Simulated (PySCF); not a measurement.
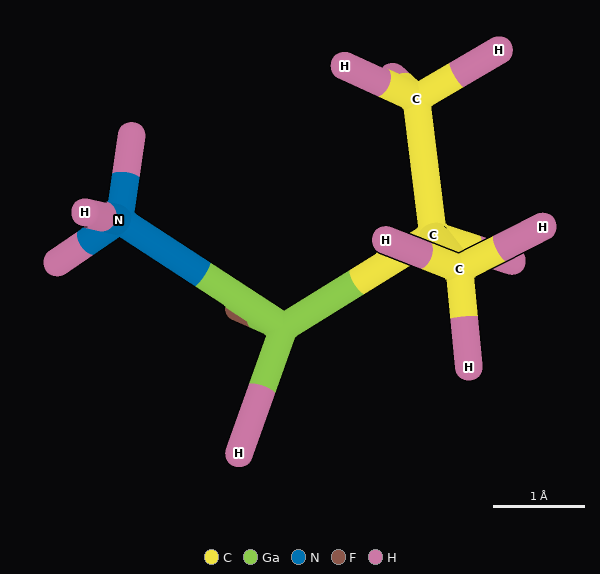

*The structure as given in the input (stick view, seen at a tilt). Sticks mark near contacts.*

Bond lengths as drawn: C–C 1.53 Å, C–Ga 2.06 Å, C–H 1.09 to 1.10 Å, F–Ga 1.78 Å, Ga–H 1.56 Å, Ga–N 2.23 Å and H–N 1.02 Å.

## Spin–spin coupling calculation of C3H11FGaN

- system: C3H11FGaN
- method: KT2/pcSseg-1 indirect spin-spin coupling, non-relativistic, IEF-PCM water (PySCF 2.14.0)

The geometry comes from this level: GFN2-xTB. It belongs to a series of runs on one base structure; here: solvent water; KT2/pcSseg-1.

## The input
```
{"job": {"kind": "j", "xc": "KT2", "basis": "pcSseg-1", "solvent": "water"}, "charge": 0, "multiplicity": 1}
C     -0.882317    -1.457483     0.013911
C     -0.910424    -0.103676    -0.698585
C     -1.840706     0.880619     0.010784
Ga     0.983024     0.690146    -0.850006
N      2.118432     0.168724     0.998157
F      2.234331    -0.246454    -1.699697
H     -0.587776    -1.339299     1.058454
H     -1.864488    -1.931970    -0.006962
H     -0.170893    -2.125924    -0.475189
H     -1.308580    -0.274191    -1.708777
H     -1.828861     1.847203    -0.495587
H     -1.521904     1.037461     1.041934
H     -2.866867     0.509533     0.022432
H      1.348573     2.206938    -0.920669
H      3.066054     0.390028     0.695789
H      2.070609    -0.843150     1.102508
H      1.954797     0.603524     1.901594
```

The first line tells a small driver script what to run in PySCF; the rest is the geometry in Å.

Hardware: 1 CPU thread, shared host.

Command:
```bash
OMP_NUM_THREADS=1 python <driver script> task.json out
```

## Output
```
coarse grid: 60568 points
cycle   1  E = -2212.3937311579  dE = -3.988e-01  |g| = 1.157e+00  |ddm| = 3.521e+00
cycle   2  E = -2211.6629582122  dE =  7.308e-01  |g| = 2.348e+00  |ddm| = 2.785e+00
cycle   3  E = -2212.5851119589  dE = -9.222e-01  |g| = 3.450e-01  |ddm| = 2.206e+00
cycle   4  E = -2212.6040064176  dE = -1.889e-02  |g| = 1.335e-01  |ddm| = 3.471e-01
cycle   5  E = -2212.6072963188  dE = -3.290e-03  |g| = 3.144e-02  |ddm| = 1.273e-01
cycle   6  E = -2212.6075232006  dE = -2.269e-04  |g| = 1.178e-02  |ddm| = 3.618e-02
cycle   7  E = -2212.6075536318  dE = -3.043e-05  |g| = 2.645e-03  |ddm| = 1.025e-02
cycle   8  E = -2212.6075547173  dE = -1.086e-06  |g| = 1.203e-03  |ddm| = 2.662e-03
final grid: 128608 points
cycle   9  E = -2212.6074391078  dE =  6.034e-07  |g| = 2.190e-03  |ddm| = 3.427e-03
cycle  10  E = -2212.6074363657  dE =  2.742e-06  |g| = 4.089e-03  |ddm| = 5.277e-03
cycle  11  E = -2212.6074402122  dE = -3.846e-06  |g| = 2.094e-04  |ddm| = 3.487e-03
cycle  12  E = -2212.6074402209  dE = -8.707e-09  |g| = 3.843e-05  |ddm| = 1.684e-04
cycle  13  E = -2212.6074402211  dE = -2.246e-10  |g| = 1.466e-05  |ddm| = 3.491e-05
```

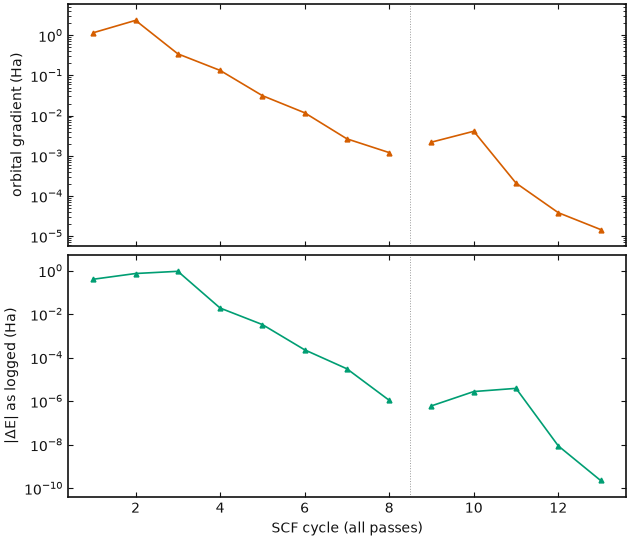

*Convergence of the self-consistent field: orbital gradient and size of the energy change against the SCF cycle. The dotted line marks the change from a coarse to the final integration grid.*

The first 8 cycles use a coarse grid, the final grid takes over at cycle 9, and the field converges after 13 cycles in all.

```
converged SCF energy = -2212.6074402211

Indirect spin-spin couplings (Hz)
  i      j    bonds     total        FC       PSO       DSO        SD
  0 C    1 C    1     35.630    35.676    -0.310     0.264         -
  0 C    2 C    2     -1.781    -1.558    -0.248     0.025         -
  0 C    4 N    3     -0.090    -0.099     0.016    -0.012     0.005
  0 C    5 F    3     -1.736    -1.606     0.111    -0.102    -0.139
  0 C    6 H    1    134.531   132.456     1.246     0.829         -
  0 C    7 H    1    133.316   131.314     1.258     0.745         -
  0 C    8 H    1    133.830   131.746     1.268     0.816         -
  0 C    9 H    2     -3.714    -3.807     0.071     0.022         -
  0 C   10 H    3     11.516    11.591     0.313    -0.387         -
  0 C   11 H    3      2.357     2.300    -0.039     0.096         -
  0 C   12 H    3      2.383     2.351    -0.015     0.048         -
  0 C   13 H    3      0.178     0.683     0.202    -0.708         -
  1 C    2 C    1     36.136    36.215    -0.340     0.260         -
  1 C    4 N    2     -1.349    -1.334    -0.003     0.011    -0.022
  1 C    5 F    2     11.859    11.895    -1.950    -0.421     2.335
  1 C    6 H    2     -2.984    -3.219     0.133     0.102         -
  1 C    7 H    2     -3.543    -3.744     0.191     0.011         -
  1 C    8 H    2     -2.434    -2.603     0.054     0.115         -
  1 C    9 H    1    141.906   139.393     1.216     1.297         -
  1 C   10 H    2     -2.533    -2.712     0.092     0.088         -
  1 C   11 H    2     -3.139    -3.355     0.126     0.090         -
  1 C   12 H    2     -3.496    -3.696     0.193     0.007         -
  1 C   13 H    2     25.143    25.898     0.017    -0.772         -
  1 C   14 H    3      0.155     0.468     0.199    -0.512         -
  1 C   15 H    3     -0.265    -0.213    -0.069     0.017         -
  1 C   16 H    3     -0.176    -0.080     0.059    -0.156         -
  2 C    4 N    3      0.158     0.151    -0.005     0.008     0.004
  2 C    5 F    3      2.696     3.270    -0.296    -0.530     0.253
  2 C    6 H    3      2.535     2.474    -0.049     0.110         -
  2 C    7 H    3      2.085     2.057    -0.004     0.032         -
  2 C    8 H    3     11.450    11.524     0.307    -0.382         -
  2 C    9 H    2     -3.681    -3.763     0.077     0.004         -
  2 C   10 H    1    133.578   131.497     1.301     0.780         -
  2 C   11 H    1    134.531   132.452     1.278     0.802         -
  2 C   12 H    1    134.015   132.016     1.265     0.733         -
  2 C   13 H    3     -1.277    -1.183     0.009    -0.103         -
  2 C   14 H    4     -0.216    -0.061     0.198    -0.353         -
  4 N    5 F    2     -9.550   -11.473     2.069    -0.052    -0.094
  4 N    7 H    4      0.266     0.242    -0.065     0.083     0.006
  4 N    9 H    3     -0.813    -0.917    -0.071     0.181    -0.006
  4 N   12 H    4     -0.178    -0.210    -0.062     0.092     0.002
  4 N   13 H    2     -6.624    -6.731     0.054     0.053     0.000
  4 N   14 H    1    -69.226   -66.416    -2.272    -0.325    -0.213
  4 N   15 H    1    -69.132   -66.299    -2.293    -0.318    -0.222
  4 N   16 H    1    -71.730   -68.987    -2.221    -0.279    -0.243
  5 F    6 H    4     -0.397     0.313     0.220    -0.807    -0.123
  5 F    9 H    3     -4.049    -3.282     0.011    -0.722    -0.056
  5 F   10 H    4     -0.711     1.470    -0.099    -1.980    -0.102
  5 F   11 H    4     -2.039    -0.007     0.077    -1.997    -0.113
  5 F   12 H    4      9.470    10.616     0.396    -1.613     0.071
  5 F   13 H    2     36.297    40.957    -1.543    -2.612    -0.505
  5 F   14 H    3     -0.124    -0.702    -0.277     1.452    -0.597
  5 F   15 H    3     -1.634    -1.720    -0.241     0.623    -0.295
  5 F   16 H    3     11.095    11.731     0.815    -2.048     0.597
  6 H    7 H    2    -11.971   -12.152     2.336    -2.154         -
  6 H    8 H    2    -12.462   -12.793     2.287    -1.956         -
  6 H    9 H    3     12.926    13.032     2.266    -2.372         -
  6 H   10 H    4     -0.581    -0.464     1.226    -1.344         -
  6 H   13 H    4     -1.422     0.116     0.603    -2.141         -
  6 H   15 H    5      0.642    -0.095    -1.716     2.453         -
  6 H   16 H    5      0.291    -0.033    -0.599     0.922         -
  7 H    8 H    2    -12.843   -13.017     2.379    -2.205         -
  7 H    9 H    3      4.312     4.006     0.133     0.174         -
  7 H   10 H    4     -0.923    -0.795     1.273    -1.401         -
  7 H   11 H    4     -0.155    -0.201     0.488    -0.443         -
  7 H   13 H    4      3.810     4.983     0.995    -2.168         -
  7 H   14 H    5     -0.428    -0.067     1.087    -1.448         -
  7 H   16 H    5     -0.170    -0.018     0.727    -0.879         -
  8 H    9 H    3      1.498     1.118     0.279     0.101         -
  8 H   10 H    4      1.976     2.208     1.467    -1.699         -
  8 H   11 H    4     -0.591    -0.472     1.197    -1.316         -
  8 H   12 H    4     -0.929    -0.808     1.266    -1.388         -
  8 H   13 H    4     -1.294     0.838     0.865    -2.997         -
  8 H   14 H    5     -0.262    -0.050     0.526    -0.738         -
  8 H   15 H    5      0.569     0.000    -1.293     1.862         -
  9 H   10 H    3      1.724     1.355     0.323     0.046         -
  9 H   11 H    3     13.519    13.636     2.299    -2.416         -
  9 H   12 H    3      4.120     3.834     0.197     0.089         -
  9 H   13 H    3     -4.157    -2.504     0.655    -2.308         -
  9 H   14 H    4     -1.128    -0.091     1.066    -2.104         -
  9 H   15 H    4     -0.657    -0.161     0.681    -1.177         -
  9 H   16 H    4     -0.802    -0.131     1.043    -1.714         -
 10 H   11 H    2    -13.006   -13.324     2.363    -2.045         -
 10 H   12 H    2    -12.725   -12.874     2.463    -2.315         -
 10 H   14 H    5     -0.647     0.005     0.693    -1.345         -
 10 H   15 H    5     -0.498    -0.009     0.706    -1.195         -
 10 H   16 H    5     -0.190     0.001     0.222    -0.412         -
 11 H   12 H    2    -11.844   -12.011     2.411    -2.244         -
 11 H   13 H    4     -0.331    -0.086    -0.050    -0.195         -
 11 H   14 H    5     -0.330    -0.018     0.618    -0.930         -
 11 H   16 H    5      0.333     0.019    -0.829     1.143         -
 12 H   13 H    4     -0.429     0.085     0.848    -1.363         -
 12 H   14 H    5     -0.508    -0.050     0.978    -1.436         -
 12 H   15 H    5     -0.207    -0.000     0.610    -0.816         -
 13 H   14 H    3     -0.456    -0.540    -0.207     0.292         -
 13 H   15 H    3      0.460     2.033     1.422    -2.996         -
 13 H   16 H    3     -0.710    -0.578     0.316    -0.448         -
 14 H   15 H    2     -9.657   -10.374     4.285    -3.569         -
 14 H   16 H    2     -8.732    -9.255     4.635    -4.112         -
 15 H   16 H    2     -8.428    -8.916     4.672    -4.185         -
```

## Results in brief

| quantity | value |
| --- | --- |
| outcome | converged |
| total energy | −2212.607440 hartree |
| HOMO | −5.74 eV |
| LUMO | −0.17 eV |
| dipole moment | 5.76 D |
| wall time | 19 s |
| peak memory | 0.9 GiB |

Settings chosen away from the usual ones: solvent water; KT2/pcSseg-1. Spin–orbit coupling is left out, which matters for the heavy atoms.

Hardware used: one thread of Intel Xeon Gold 6455B. The machine was shared with other jobs.
